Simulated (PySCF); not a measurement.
# C₄H₉BSe: NMR shielding calculation

The run: NMR shielding calculation of C₄H₉BSe. Method and program: GIAO PBE0/pcSseg-1 NMR shielding, non-relativistic, gas phase (PySCF 2.14.0).

The geometry comes from this level: GFN2-xTB, MD frame at 425 fs, 300 K. It belongs to a series of runs on one base structure; here: MD frame at 425 fs, 300 K. Figures and captions count atoms from 1; the log counts them from 0 in places.

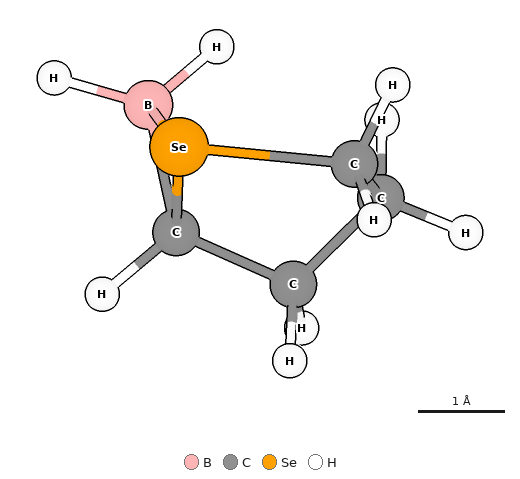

Figure 1. The structure (ball-and-stick view, seen at a tilt).

Key numbers:

| quantity | value |
| --- | --- |
| outcome | converged |
| total energy | −2583.428861 hartree |
| HOMO | −7.09 eV |
| LUMO | −0.43 eV |
| dipole moment | 3.21 D |
| isotropic shielding, B | 121.5 ppm |
| isotropic shielding, C | 141.4 to 171.3 ppm |
| isotropic shielding, Se | 1987.6 ppm |
| isotropic shielding, H | 27.6 to 30.5 ppm |
| hardware | 1 CPU thread, shared host |
| wall time | 58 s |
| peak memory | 0.99 GiB |

Remarks:

Spin–orbit coupling is left out, which matters for the heavy atoms.

Input file:
```
{"job": {"kind": "nmr", "xc": "PBE0", "basis": "pcSseg-1", "pop": false}, "charge": 0, "multiplicity": 1}
B      1.563800    -1.122700    -0.512100
C      1.016300     0.040900     0.404900
C     -0.271800     0.780400     0.118100
C     -1.281300    -0.183900    -0.402600
C     -1.427100    -1.218300     0.652300
Se     0.513000    -1.603300     1.252100
H      2.689700    -1.415600    -0.458000
H      1.028900    -1.406300    -1.511300
H      1.789200     0.612600     0.999400
H     -0.081200     1.687800    -0.455100
H     -0.532700     1.234100     1.126000
H     -1.028100    -0.707000    -1.322800
H     -2.235500     0.287500    -0.567300
H     -1.884700    -2.135700     0.322100
H     -1.972900    -1.013800     1.568900
```

The first line tells a small driver script what to run in PySCF; the rest is the geometry in Å.

Launch command:
```bash
OMP_NUM_THREADS=1 python <driver script> task.json out
```

The program's output:
```
coarse grid: 55480 points
cycle   1  E = -2583.3656624336  dE = -1.983e-01  |g| = 7.991e-01  |ddm| = 3.615e+00
cycle   2  E = -2583.3277458422  dE =  3.792e-02  |g| = 7.417e-01  |ddm| = 1.103e+00
cycle   3  E = -2583.4181897980  dE = -9.044e-02  |g| = 1.983e-01  |ddm| = 8.531e-01
cycle   4  E = -2583.4281541174  dE = -9.964e-03  |g| = 5.174e-02  |ddm| = 2.504e-01
cycle   5  E = -2583.4288222218  dE = -6.681e-04  |g| = 1.035e-02  |ddm| = 5.313e-02
cycle   6  E = -2583.4288520173  dE = -2.980e-05  |g| = 1.969e-03  |ddm| = 1.582e-02
cycle   7  E = -2583.4288532328  dE = -1.215e-06  |g| = 4.777e-04  |ddm| = 3.378e-03
final grid: 117464 points
cycle   8  E = -2583.4288612539  dE = -6.150e-08  |g| = 5.057e-04  |ddm| = 2.341e-03
cycle   9  E = -2583.4288612348  dE =  1.904e-08  |g| = 5.984e-04  |ddm| = 1.143e-03
cycle  10  E = -2583.4288613126  dE = -7.780e-08  |g| = 4.523e-05  |ddm| = 6.218e-04
cycle  11  E = -2583.4288613130  dE = -4.184e-10  |g| = 1.283e-05  |ddm| = 5.141e-05
```

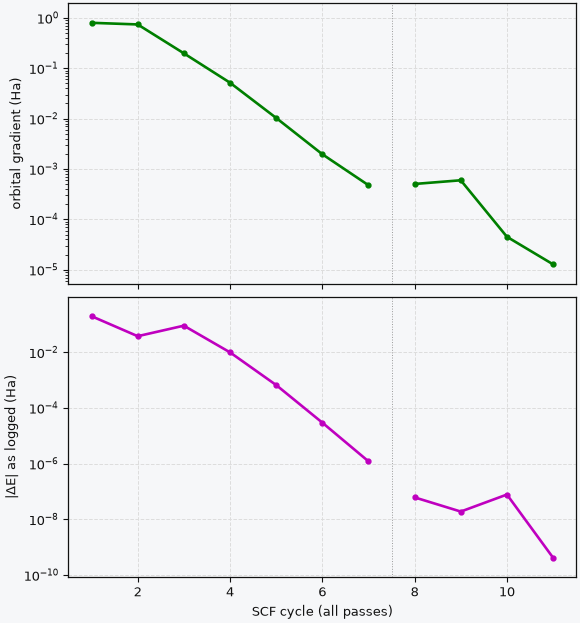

Figure 2. Convergence of the self-consistent field: orbital gradient and size of the energy change against the SCF cycle. The dotted line marks the change from a coarse to the final integration grid. The first 7 cycles use a coarse grid, the final grid takes over at cycle 8, and the field converges after 11 cycles in all.

```
converged SCF energy = -2583.4288613130

GIAO shielding tensors (ppm)
atom      isotropic    diamagn.    paramagn.     s11        s22        s33       span
  0 B      121.509     191.420     -69.911     97.108    118.715    148.704     51.596
  1 C      141.745     248.086    -106.341     95.939    157.520    171.775     75.836
  2 C      146.427     243.995     -97.568    121.744    156.493    161.044     39.300
  3 C      171.297     245.157     -73.859    158.364    174.457    181.072     22.709
  4 C      141.435     246.451    -105.016     95.950    148.483    179.872     83.923
  5 Se    1987.579    2999.745   -1012.165   1353.188   1548.343   3061.207   1708.019
  6 H       29.936      29.972      -0.036     25.758     27.097     36.952     11.194
  7 H       29.704      29.774      -0.070     25.386     29.044     34.682      9.295
  8 H       27.590      29.267      -1.676     21.436     24.618     36.717     15.280
  9 H       29.103      29.250      -0.148     23.445     25.914     37.948     14.502
 10 H       28.611      29.331      -0.720     23.273     25.530     37.030     13.757
 11 H       29.845      29.382       0.463     23.826     28.011     37.697     13.872
 12 H       30.467      28.610       1.857     24.779     26.832     39.791     15.012
 13 H       29.444      28.933       0.511     23.393     26.818     38.122     14.728
 14 H       29.106      29.483      -0.378     22.570     26.415     38.332     15.761
```

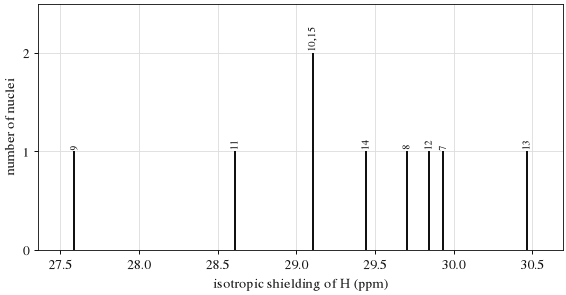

Figure 3. Isotropic shieldings of the hydrogen nuclei in this fixed geometry, labelled by atom number; shielding grows to the right, so chemical shift grows to the left. The least shielded is H9 (27.6 ppm), the most shielded H13 (30.5 ppm).

Hardware: one thread of Intel Xeon at 2.5 GHz. The machine was shared with other jobs.
